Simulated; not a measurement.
## What BiCl3 (model cell, started as ReO3 type) distorts into

Aim: this structure of BiCl3 (model cell, started as ReO3 type) is to be tested for unstable modes, and one is followed downhill.

Method: DFT PBE, scalar-relativistic, plane waves, PAW.

The structure was built from a prototype and need not be the compound's stable phase.

**1. The starting structure**

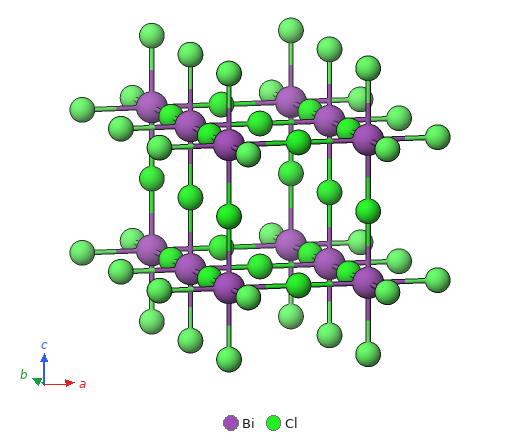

The cell as given, slightly off an axis (bismuth purple, chlorine green). 1×2×1 cells are drawn. Some periodic images of atoms are drawn too.

**2. Phonons on a q mesh**

The cell comes from relaxations at this level that are not shown. Stability and thermal properties need the whole zone. Linear response on a 2×2×2 q mesh gives force constants as far as a supercell of that size would, and the tensors from the zone-centre run are typed in so that the long-range dipole term is interpolated apart.

File input.yaml:

```yaml
crystal:
  lattice:
    - [5.4453001121, 0.0, 0.0]
    - [0.0, 5.4453001121, 0.0]
    - [0.0, 0.0, 5.4453001121]
  atoms:
    - { symbol: Bi, position: [0.0, 0.0, 0.0] }
    - { symbol: Cl, position: [0.5, 0.0, 0.0] }
    - { symbol: Cl, position: [0.0, 0.5, 0.0] }
    - { symbol: Cl, position: [0.0, 0.0, 0.5] }
kpoints:
  mp_grid: { grid: [4, 4, 4] }
hamiltonian:
  xc: pbe
scf:
  occupations: { method: fixed }
output:
  eigenvalues: true
phonons:
  method: dfpt
  qmesh: [2, 2, 2]
  temperatures: { t_max: 1000, t_step: 50 }
  qpath:
    path:
      - [[0.0, 0.0, 0.0], [0.0, 0.5, 0.0], [0.5, 0.5, 0.0], [0.0, 0.0, 0.0], [0.5, 0.5, 0.5], [0.0, 0.5, 0.0]]
      - [[0.5, 0.5, 0.5], [0.5, 0.5, 0.0]]
    npoints: 10
  non_analytic_term:
    high_frequency_dielectric_tensor: [[5.2808, 0.0, 0.0], [0.0, 5.2808, 0.0], [0.0, 0.0, 5.2808]]
    born_effective_charges:
      - { species: Bi, tensor: [[6.6036, 0.0, 0.0], [0.0, 6.6036, 0.0], [0.0, 0.0, 6.6036]] }
      - { species: Cl, tensor: [[-5.8668, 0.0, 0.0], [0.0, -0.3684, 0.0], [0.0, 0.0, -0.3684]] }
      - { species: Cl, tensor: [[-0.3684, 0.0, 0.0], [0.0, -5.8668, 0.0], [0.0, 0.0, -0.3684]] }
      - { species: Cl, tensor: [[-0.3684, 0.0, 0.0], [0.0, -0.3684, 0.0], [0.0, 0.0, -5.8668]] }
    source: "zone-centre run at this cell"
```

Started as:

```console
> dft run input.yaml --threads 4 --pin off --max-ram 7168MiB --backend cpu --events-out ev --progress --plain --runs-dir out
```

Numbers of over 12 decimals in the logs are rounded to 6 here.

Output:

```text
Engine: dft, aarch64-unknown-linux-gnu
Pseudopotentials: kind: paw
Pseudopotential: Bi, paw, valence charge 15, recommended cutoff 420 eV (normal), Bi.paw
Pseudopotential: Cl, paw, valence charge 7, recommended cutoff 420 eV (normal), Cl.paw
Functional definition: PBE
  parameter kappa = 0.804
  parameter beta = 0.066725
  exchange = pbe_x(kappa = kappa, mu = beta*pi^2/3)
  correlation = pbe_c(beta = beta)
Crystal: 4 atoms, lattice volume = 161.460 Å³
Basis set: ecut = 420 eV, 3119 PW (Γ), exchange–correlation on 80×80×80 points (8 copies of the dense FFT grid, shifted against one another)
Bands: 22, of which v1, the nominal top of the filled ones, is band 18 counted from 1 (17 counted from 0)
Symmetry: 48 space group operations
k-points: 10 of 64
Non-local potential: Bi, projectors of the file, l = 0: 2, l = 1: 2, l = 2: 2, l = 3: 2
Non-local potential: Cl, projectors of the file, l = 0: 2, l = 1: 2, l = 2: 2
PAW form: soft (Blöchl's): semilocal exchange-correlation on the pseudo side does not see the compensation charge
PAW one-centre angular grid: Bi, 590 points (default); XC on 64 Gauss nodes
PAW one-centre angular grid: Cl, 110 points (default); XC on 64 Gauss nodes
Initial density: superposition of atomic densities (neutral atoms: chi_scale 0, normalization atom), corrected by the library's trained network
Initial wavefunctions: pseudopotential atomic-orbital guess
Functional: x = pbe(κ = 0.804, μ = 0.219515), c = pbe(β = 0.066725)
SCF iter   1: F=—  HF=-15638.665288 eV  |F-HF|=—  |Δ(HF+E_count)|=         —  Δρ=1.53e-3  dr2=1.14e-2  ethr=1.77e-3  ⟨swp⟩=5.2  Hψ=973  notcnv=0  defer=15
preconditioner: auto → Resta (q_TF=auto, 2.125 Å⁻¹)  ε∞=3.2  [insulator: Δε(μ)=1.310 eV  Ē_g=10.083 eV  n_scr=26 (ndim 8)  ℏωp=14.9 eV  f_vac=0.301  ε∞_Penn≈3.2  vacuum switching on, ρ_ref=7.4e-3 e/Å³]
SCF iter   2: F=—  HF=-15638.665173 eV  |F-HF|=—  |Δ(HF+E_count)|=   1.15e-4  Δρ=7.32e-4  dr2=2.67e-3  ethr=3.15e-5  ⟨swp⟩=3.0  Hψ=458  notcnv=0  defer=15
SCF iter   3: F=—  HF=-15638.666407 eV  |F-HF|=—  |Δ(HF+E_count)|=   1.23e-3  Δρ=2.43e-4  dr2=2.75e-4  ethr=7.42e-6  ⟨swp⟩=2.8  Hψ=368  notcnv=0  defer=15
SCF iter   4: F=—  HF=-15638.666322 eV  |F-HF|=—  |Δ(HF+E_count)|=   8.45e-5  Δρ=7.19e-5  dr2=1.07e-5  ethr=7.64e-7  ⟨swp⟩=2.9  Hψ=401  notcnv=0  defer=15
SCF iter   5: F=—  HF=-15638.666315 eV  |F-HF|=—  |Δ(HF+E_count)|=   7.13e-6  Δρ=1.30e-5  dr2=4.73e-7  ethr=2.97e-8  ⟨swp⟩=2.3  Hψ=300  notcnv=0  defer=14
SCF iter   6: F=—  HF=-15638.666309 eV  |F-HF|=—  |Δ(HF+E_count)|=   6.11e-6  Δρ=2.97e-6  dr2=1.11e-8  ethr=1.31e-9  ⟨swp⟩=2.0  Hψ=395  notcnv=0  defer=12
SCF iter   7: F=—  HF=-15638.666309 eV  |F-HF|=—  |Δ(HF+E_count)|=   8.59e-9  Δρ=6.58e-7  dr2=7.05e-10  ethr=3.07e-11  ⟨swp⟩=2.0  Hψ=400  notcnv=0  defer=12
SCF iter   8: F=—  HF=-15638.666309 eV  |F-HF|=—  |Δ(HF+E_count)|=  1.53e-10  Δρ=1.09e-7  dr2=2.54e-11  ethr=1.96e-12  ⟨swp⟩=2.0  Hψ=400  notcnv=0  defer=12
SCF iter   9: F=-15638.666309 eV  HF=-15638.666309 eV  |F-HF|=7.28e-12  |Δ(HF+E_count)|=  1.09e-11  Δρ=9.01e-9  dr2=1.03e-13  ethr=1.00e-12  ⟨swp⟩=10.8  Hψ=1488  notcnv=0
SCF 1 converged in 9 iterations: F = -15638.666309 eV  dr2 = 1.03e-13
  greatest PAW one-centre occupation: 0.991 electrons in one spin orbital (limit 2), on the Bi atom at site 0 (counted from 0), in its partial waves of l = 2
NSCF: frozen V_eff on 10 k-points
NSCF: frozen V_eff on 27 k-points
DFPT response loops at q = (0, 0, 0) (fractional): preconditioner auto → none (the input reference at scf.mixing.eps_inf says where Resta's filter doesn't serve); β = 0.50; Broyden in place of MSR1
NSCF: frozen V_eff on 54 k-points
DFPT response loops at q = (0, 0, -0.5) (fractional): mixed as the last ones told, above
NSCF: frozen V_eff on 54 k-points
DFPT response loops at q = (0, -0.5, -0.5) (fractional): mixed as the last ones told, above
NSCF: frozen V_eff on 54 k-points
DFPT response loops at q = (-0.5, -0.5, -0.5) (fractional): mixed as the last ones told, above
SCF converged after 9 iterations
Free energy (F): -15638.666309 eV
Harris-Foulkes:  -15638.666309 eV  (|F-HF|=7.28e-12)
Internal energy: -15638.666309 eV  (E = F + TS)
E sigma→0 (E₀):  -15638.666309 eV
Fermi energy:    0.563927 eV
--- Per-component energies (eV) ---
  E_band       = -353.951448
  E_kinetic    = 780.755504
  E_local      = -3510.196349  (includes V_loc(G=0)·N_el)
  E_nonlocal   = 649.272444
  E_hartree    = 1255.864343
  E_xc         = -471.941842
  E_vxc        = -508.838624  (∫ρ·V_xc dr)
  E_paw        = -12640.508575  (= ΣΔE_a)
  E_vpaw       = -276.672971  (= ΣTr[D̂ρ^β])
  E_aug_tail   = -0.000144  (compensation charges beyond the density's cutoff)
  E_ewald      = -1701.911690
  E_smearing   = -0.000000  (= −TS)
  E_closure    = -0.000000  (closes the sum)
  Σ components = -15638.666309   (vs F -15638.666309, Δ=0.00e0)
--- Band table (eV; the first three rows and the last of 10) ---
  k-point 0: bands = [... 14 lower, -0.9445, -0.8968, -0.8968, -0.8968, 6.1039, 6.5240, 6.5240, 6.5240]
  k-point 1: bands = [... 14 lower, -0.9902, -0.9323, -0.9156, -0.9156, 4.7441, 6.1988, 6.1988, 6.5984]
  k-point 2: bands = [... 14 lower, -0.9672, -0.9448, -0.9160, -0.9160, 2.8725, 5.9900, 5.9900, 7.6647]
  k-point 9: bands = [... 14 lower, -0.4286, -0.4286, -0.4286, 0.5639, 1.8304, 1.8304, 1.8304, 7.4442]
--- Phonons (Γ-DFPT): 3 representative perturbations + reference (Σ response iterations 9) ---
  ASR residual: 3.503e-5 → 0.000e0 eV/Å²; symmetrization residual: 1.068e-5 eV/Å²
  ASR residual per site (eV/Å²): 2.51e-5 3.50e-5 3.50e-5 3.50e-5
  Γ frequencies (cm⁻¹): -96.94 -96.94 -96.94 0.00 0.00 0.00 2.59 2.59 2.59 39.40 39.40 39.40
--- Phonons (arbitrary-q DFPT): 4 irreducible q on the 2×2×2 mesh ---
  q = [0.0000, 0.0000, 0.0000] (star 1, of the zone-centre solve; hermiticity 1.35e-5, symmetrization 9.37e-12): -96.94 -96.94 -96.94 -0.00 0.00 0.00 2.59 2.59 2.59 39.40 39.40 39.40
  q = [0.0000, 0.0000, -0.5000] (star 3, 7 solved perturbations in 171 linear systems a pass and spin channel, the states on 27 of 64 k-point pairs; hermiticity 3.10e-6, symmetrization 8.28e-13): -93.86 -93.86 16.60 16.60 28.97 38.01 38.01 40.97 40.97 44.02 118.19 272.45
  q = [0.0000, -0.5000, -0.5000] (star 3, 7 solved perturbations in 171 linear systems a pass and spin channel, the states on 27 of 64 k-point pairs; hermiticity 2.58e-6, symmetrization 8.72e-14): -90.60 -42.84 36.47 36.47 40.26 40.26 40.36 75.37 117.14 117.14 213.81 285.33
  q = [-0.5000, -0.5000, -0.5000] (star 1, 3 solved perturbations in 63 linear systems a pass and spin channel, the states on 27 of 64 k-point pairs; hermiticity 2.78e-13, symmetrization 5.78e-13): -42.98 -42.98 -42.98 74.06 74.06 74.06 118.28 118.28 118.28 212.41 212.41 295.56
  sum rule: each row above includes the acoustic sum rule's correction from the zone centre's row sums; it moved no ω² by more than (0.52 cm⁻¹)²
  mesh force constants: q→R imaginary residual 5.36e-47; ASR residual 3.503e-5 → 0.000e0 eV/Å²; symmetrization residual 4.441e-15 eV/Å²
  interpolated dispersion: 63 rows × 12 modes
  density of states and harmonic sums: on the 12×12×12 q-mesh, interpolated from the force constants of a 2×2×2 supercell (with the dipole–dipole term of supplied tensors)
  largest difference from the sums on the solved wave vectors: F 1.61e-1 eV, S 1.61e-4 and C_V 3.23e-5 eV/K
  zero-point energy: 0.053069 eV/cell   skipped modes (ω ≤ 0): 221, of them read as no rigid motion or as one in doubt: 218 (2.628e0 modes/cell left out, lowest -96.94 cm⁻¹)   left out of the sums: 2.19e-1 of the cell's modes: C_V's classical limit lies that fraction below 3 k_B per atom; for a crystal, a wire or a layer, F and S can be off by more, and a phonons.interpolated_qmesh denser along its periods is the remedy for the sampling
```

It took 40 s on 4 threads of Arm Neoverse V2, shared host; peak memory 0.72 GiB; 2.5 min of CPU time.

A gap read on the k-mesh alone can miss the band edges.

This step gave:

```yaml
gap_on_the_k_mesh: 1.266 eV
volume_per_atom: 40.37 Å³
sum_rule_residual_before_enforcement: 3.50e-5 eV/Å²
lowest_frequency_on_the_path: -96.94 cm⁻¹
point_group: m-3m
highest_frequency_on_the_path_or_at_a_solved_wavevector: 295.6 cm⁻¹
highest_optical_mode_at_the_zone_centre_no_lo_to_term: 39.4 cm⁻¹
lowest_optical_zone_centre_mode: -96.94 cm⁻¹
lowest_mode_on_the_q_mesh_acoustic_modes_at_gamma_apart: -96.94 cm⁻¹
```

Frequencies (cm⁻¹) solved at each irreducible wavevector; negative means imaginary. Frequencies by wavevector, by row:

| q in reciprocal lattice units | star | mode 1 | mode 2 | mode 3 | mode 4 | mode 10 | mode 11 | mode 12 |
| --- | --- | --- | --- | --- | --- | --- | --- | --- |
| 0 0 0 | 1 | -96.9 | -96.9 | -96.9 | 0 | 39.4 | 39.4 | 39.4 |
| 0 0 -0.5 | 3 | -93.9 | -93.9 | 16.6 | 16.6 | 44 | 118.2 | 272.4 |
| 0 -0.5 -0.5 | 3 | -90.6 | -42.8 | 36.5 | 36.5 | 117.1 | 213.8 | 285.3 |
| -0.5 -0.5 -0.5 | 1 | -43 | -43 | -43 | 74.1 | 212.4 | 212.4 | 295.6 |

Interpolated from a 2×2×2 q mesh, with the LO-TO term (at Γ the limit along the path; where Γ stands inside the path, tables give the limit on arrival). Phonon branches along the path, in cm⁻¹:

| point | branch 1 | branch 2 | branch 3 | branch 4 | branch 9 | branch 10 | branch 11 | branch 12 |
| --- | --- | --- | --- | --- | --- | --- | --- | --- |
| Γ | -97 | -97 | 0 | 0 | 33 | 39 | 39 | 244 |
| X | -94 | -94 | 17 | 17 | 41 | 44 | 118 | 272 |
| M | -91 | -43 | 36 | 36 | 117 | 117 | 214 | 285 |
| Γ | -97 | -97 | 0 | 0 | 33 | 39 | 39 | 244 |
| R | -43 | -43 | -43 | 74 | 118 | 212 | 212 | 296 |
| X | -94 | -94 | 17 | 17 | 41 | 44 | 118 | 272 |
| jump to R | -43 | -43 | -43 | 74 | 118 | 212 | 212 | 296 |
| M | -91 | -43 | 36 | 36 | 117 | 117 | 214 | 285 |

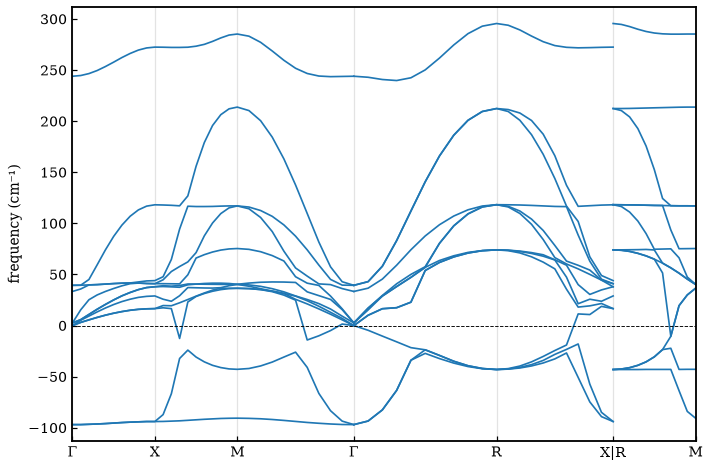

Phonon branches along the path.

Symmetry leaves 4 wavevectors to solve. The lowest mode among them, the acoustic zeros apart, lies at Γ and is imaginary, 96.9i cm⁻¹, so the energy falls along it.

**3. The mode frozen in, largest atomic shift 0 Å**

The mode followed lies at q = (0, 0, -0.5) with frequency 93.9i cm⁻¹ and is 2-fold degenerate, one of the unstable modes though not the softest. At small amplitude the distorted cell has space group no. 51 by a symmetry search on the positions. The undistorted cell that holds it gives the zero of energy on the same k mesh.

System of this step: BiCl3 (model cell, started as ReO3 type). It takes space group Pm-3m (No. 221, cubic). The conventional cell has a = 5.445 Å, b = 5.445 Å, c = 5.445 Å, α = 90.00°, β = 90.00°, γ = 90.00°. Nearest to Bi lie 6 Cl at 2.72 Å. Nearest to Cl lie 2 Bi at 2.72 Å. Nearest to Cl lie 2 Bi at 2.72 Å. Farther neighbours and most contacts between anions are not listed.

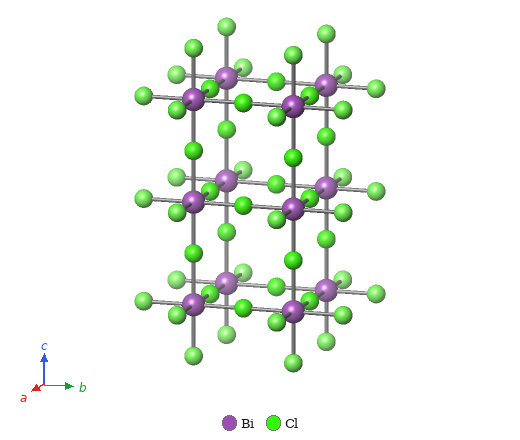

The cell of this step (bismuth purple, chlorine green). Some periodic images of atoms are drawn too.

File input.yaml:

```yaml
crystal:
  lattice:
    - [5.4453001121, 0.0, 0.0]
    - [0.0, 5.4453001121, 0.0]
    - [0.0, 0.0, 10.8906002242]
  atoms:
    - { symbol: Bi, position: [0.0, 0.0, 0.0] }
    - { symbol: Bi, position: [0.0, 0.0, 0.5] }
    - { symbol: Cl, position: [0.5, 0.0, 0.0] }
    - { symbol: Cl, position: [0.5, 0.0, 0.5] }
    - { symbol: Cl, position: [0.0, 0.5, 0.0] }
    - { symbol: Cl, position: [0.0, 0.5, 0.5] }
    - { symbol: Cl, position: [0.0, 0.0, 0.25] }
    - { symbol: Cl, position: [0.0, 0.0, 0.75] }
kpoints:
  mp_grid: { grid: [6, 6, 4] }
hamiltonian:
  xc: pbe
scf:
  occupations: { method: gaussian, width: 0.02 }
output:
  forces: true
  stress: true
  eigenvalues: true
```

Output:

```text
[...]
Crystal: 8 atoms, lattice volume = 322.920 Å³
Basis set: ecut = 420 eV, 6297 PW (Γ), exchange–correlation on 80×80×150 points (8 copies of the dense FFT grid, shifted against one another)
Bands: 44, of which v1, the nominal top of the filled ones, is band 36 counted from 1 (35 counted from 0)
Symmetry: 32 space group operations
[...]
k-points: 30 of 144
[...]
k-point 0: bands = [... 32 lower, -0.9236, -0.9057, -0.9057, -0.9040, 2.8795, 5.9924, 5.9924, 6.1016, ... 3 higher]
  k-point 1: bands = [... 32 lower, -0.9239, -0.9156, -0.9156, -0.9145, 3.4860, 5.9387, 6.0468, 6.0468, ... 3 higher]
  k-point 2: bands = [... 32 lower, -0.9232, -0.9232, -0.9232, -0.9232, 4.7478, 4.7478, 6.2017, 6.2017, ... 3 higher]
  k-point 29: bands = [... 32 lower, -0.4380, -0.4380, -0.0721, -0.0721, 2.1285, 2.1285, 2.1285, 2.1285, ... 3 higher]
[key lines of the parts left out:]
SCF converged after 6 iterations
Free energy (F): -31277.430040 eV
Fermi energy:    1.198440 eV
P = ⅓ Tr σ = -0.1457 GPa (-1.457 kbar)
```

It took 4.5 s on 4 threads; peak memory 0.84 GiB; 17 s of CPU time.

This step gave:

- pressure: -0.1457 GPa
- gap on the k-mesh: 1.280 eV
- energy from the undistorted cell: 0 meV/atom

At this level the gap is 1.28 eV on the k-mesh of the self-consistent run, which can miss the band edges.

**4. The mode frozen in, largest atomic shift 0.08 Å**

The atoms are moved along the unstable eigenvector, the largest shift by 0.08 Å, with the cell fixed.

input.yaml, the sections that differ from step 3:

```yaml
crystal:
  lattice:
    - [5.4453001121, 0.0, 0.0]
    - [0.0, 5.4453001121, 0.0]
    - [0.0, 0.0, 10.8906002242]
  atoms:
    - { symbol: Bi, position: [-0.0035977051, 0.0, 0.0] }
    - { symbol: Bi, position: [0.0035977051, 0.0, 0.5] }
    - { symbol: Cl, position: [0.5146915686, 0.0, 0.0] }
    - { symbol: Cl, position: [0.4853084314, 0.0, 0.5] }
    - { symbol: Cl, position: [0.0033846733, 0.5, 0.0] }
    - { symbol: Cl, position: [-0.0033846733, 0.5, 0.5] }
    - { symbol: Cl, position: [0.0, 0.0, 0.25] }
    - { symbol: Cl, position: [0.0, 0.0, 0.75] }
# kpoints, hamiltonian, scf, output: as in step 3
```

Output:

```text
[...]
Crystal: 8 atoms, lattice volume = 322.920 Å³
Basis set: ecut = 420 eV, 6297 PW (Γ), exchange–correlation on 80×80×150 points (8 copies of the dense FFT grid, shifted against one another)
Bands: 44, of which v1, the nominal top of the filled ones, is band 36 counted from 1 (35 counted from 0)
Symmetry: 8 space group operations
[...]
k-points: 48 of 144
[...]
k-point 0: bands = [... 32 lower, -0.9102, -0.9053, -0.9005, -0.8915, 2.8963, 6.0008, 6.0332, 6.0987, ... 3 higher]
  k-point 1: bands = [... 32 lower, -0.9301, -0.9168, -0.9100, -0.9049, 3.5021, 5.9477, 6.0549, 6.0904, ... 3 higher]
  k-point 2: bands = [... 32 lower, -0.9343, -0.9343, -0.9130, -0.9130, 4.7623, 4.7623, 6.2090, 6.2090, ... 3 higher]
  k-point 47: bands = [... 32 lower, -0.4517, -0.4517, -0.0813, -0.0813, 2.1505, 2.1505, 2.2083, 2.2083, ... 3 higher]
[key lines of the parts left out:]
SCF converged after 6 iterations
Free energy (F): -31277.434533 eV
Fermi energy:    1.210082 eV
P = ⅓ Tr σ = -0.0042 GPa (-0.042 kbar)
```

Elapsed: 7.5 s, on 4 threads; peak memory 0.95 GiB; 29 s of CPU time.

This step gave:

| Item | Value |
| --- | --- |
| pressure | -0.004227 GPa |
| gap on the k-mesh | 1.305 eV |
| energy from the undistorted cell | -0.562 meV/atom |

The energy, extrapolated to zero smearing, is -0.56 meV/atom against the undistorted cell.

The run ends at a pressure of 0.00 GPa, with forces up to 0.054 eV/Å.

**5. Energy along the mode, all amplitudes (two of the runs are shown above)**

An imaginary frequency means negative curvature, so the energy should fall and then rise again as anharmonic terms take over.

Numbers from this step:

```
depth at the lowest point sampled  : 0.562 meV/atom
largest atomic shift at that point : 0.08 Å
```

Table of energy from the parent by largest atomic shift:

| largest atomic shift (Å) | energy from the parent (meV/atom) |
| --- | --- |
| 0.0000 | 0 |
| 0.0400 | -0.191 |
| 0.0800 | -0.562 |
| 0.1400 | -0.079 |
| 0.2200 | 8.07 |

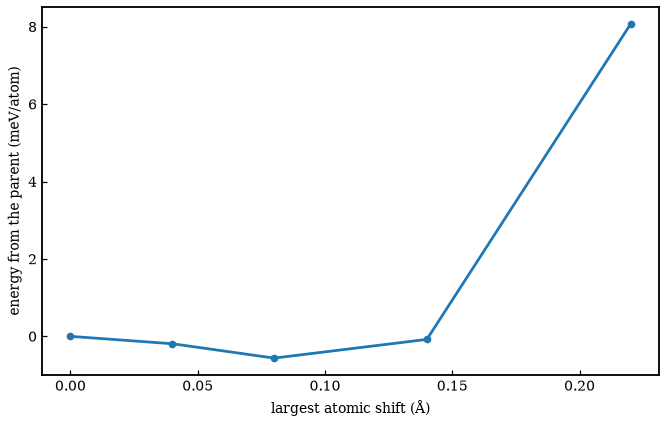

Energy from the parent against largest atomic shift.

Displacement at unit largest shift by atom:

| atom | x (Å) | y (Å) | z (Å) | size |
| --- | --- | --- | --- | --- |
| Bi1 | -0.24 | 0.00 | 0.00 | 0.24 |
| Bi2 | 0.24 | 0.00 | 0.00 | 0.24 |
| Cl3 | 1.00 | 0.00 | 0.00 | 1.00 |
| Cl4 | -1.00 | 0.00 | 0.00 | 1.00 |
| Cl5 | 0.23 | 0.00 | 0.00 | 0.23 |
| Cl6 | -0.23 | 0.00 | 0.00 | 0.23 |
| Cl7 | 0.00 | 0.00 | 0.00 | 0.00 |
| Cl8 | 0.00 | 0.00 | 0.00 | 0.00 |

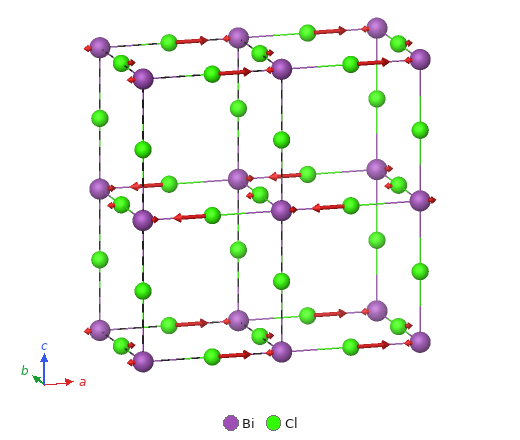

Displacement at unit largest shift as arrows, the longest 1 Å. 2×1×1 cells are drawn. Some periodic images of atoms are drawn too.

The lowest of the steps tried is at 0.08 Å, 0.562 meV/atom below the parent; the bottom of the well need not coincide with a step.

[end of part 1 of 2]

[Logs are printed without paths, hosts, clocks, repeated set-up lines and the standing remarks that a program may print on its own settings, such as how far it seeks lower states.]

[Hosts, paths, dates, database ids (printed as entryN), source tags and the programs' standing remarks are cut or masked in the printed files.]
